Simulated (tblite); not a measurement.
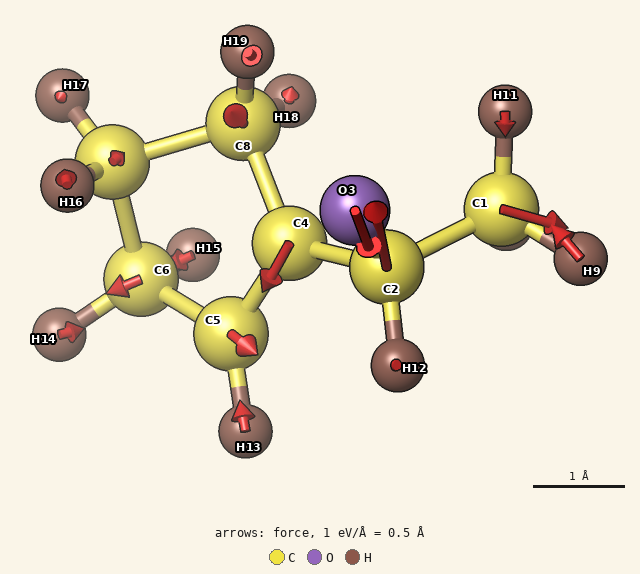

Starting geometry of C₇H₁₁O (multiplicity 2) with the computed forces as red arrows. Style: ball-and-stick. Shown at a tilt.

All numbers below come from GFN2-xTB geometry optimisation, gas phase in tblite. 

Is this structure relaxed? If not, where do the atoms go?

Answer. It isn't relaxed: the largest force vector, on a C atom, is 3.13 eV/Å. The final displacements have little in common with the starting forces (cosine between the two patterns 0.16). The largest moves after the best rigid fit, 1.46 Å, are those of H atoms. By element the largest moves are H 1.46 Å, O 1.09 Å, C 0.73 Å. Among the contacts that change: C–O 1.396 → 1.313 Å, C–C 1.522 → 1.555 Å, C–H 1.118 → 1.085 Å, C–H 1.103 → 1.125 Å. Among the angles between lasting bonds that change: C–C–C 128.6° → 120.0°, H–C–H 114.9° → 106.4°, H–C–H 115.3° → 106.9°. Among other motions, torsion angles change about C–C by about 65°, C–C by about 30°. The energy falls by 17.1 kcal/mol in 137 geometry steps. The run took 0.96 s on 1 thread of Arm Neoverse V1 (shared host).
